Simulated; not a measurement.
# Is the response still linear at 0.5 V/Å? 1T-GeI2 monolayer

The dipole of a slab grows in proportion to a weak field along its normal. Does the weak-field slope carry to a strong field?

Set-up. Plane waves with PAW datasets (the program's set soft_2), PBE-D4; atoms held at their relaxed places, 18 Å of vacuum, dipole correction, cell area 15.33 Å², 12×12 k-points, smearing 0.05 eV. Without field the slab has a gap of 2.15 eV.

| run | field (V/Å) | dipole (e·Å) |
| --- | --- | --- |
| run 1 | −0.10 | −0.04829 |
| run 2 | 0.00 | 0.00000 |
| run 3 | 0.10 | 0.04829 |
| run 4 | 0.50 | ? |

Q: Estimate the withheld value from the rows shown.

A least-squares line through the 3 rows shown has slope 0.482900 and intercept 0.000000; no row lies more than 0.00001 e·Å off it. A perfect conductor with that slope would be 180.95 × 0.48290 / 15.33 = 5.70 Å thick. At 0.50 it gives 0.482900 × 0.50 + 0.000000 = 0.24145 e·Å, beyond the rows fitted. Rounding and scatter of the rows alone allow about ±0.00002 e·Å there.

The run itself gives 0.24174 e·Å: a miss of +0.00029 e·Å. That is under 1 % of the induced dipole, so the response is still linear.

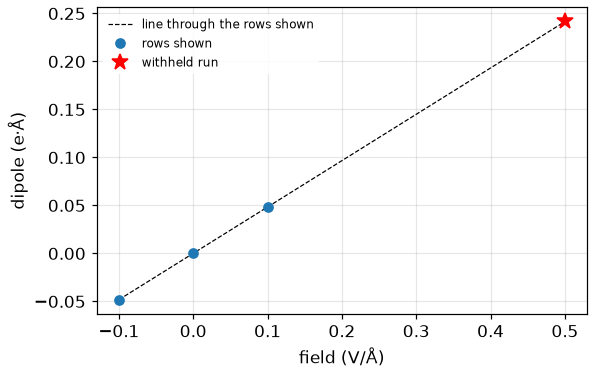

The fit and the withheld run.

Caveats: Ions are held, so this is the electronic response. Of the series that stay linear within 1 %, this collection keeps about one in seven, and it keeps all that bend. Spin-orbit coupling is left out, which changes the bands of elements this heavy.

Measured cost of this study's runs, whether or not they are used above (GeI2, 3 atoms, k-mesh 12×12×1, cutoff 420 eV), all on 4 threads of Intel Xeon at 2.70GHz, shared host:

| run | level | runs | wall time |
| --- | --- | --- | --- |
| cell relaxation | PBE-D4 | 1 | 82 s |
| SCF, bands and DOS | PBE-D4 | 2 | 21 to 24 s each |
| SCF and bands | PBE-D4 | 3 | 14 to 18 s each |
| SCF and bands | PBE, spin-orbit | 2 | 79 to 99 s each |
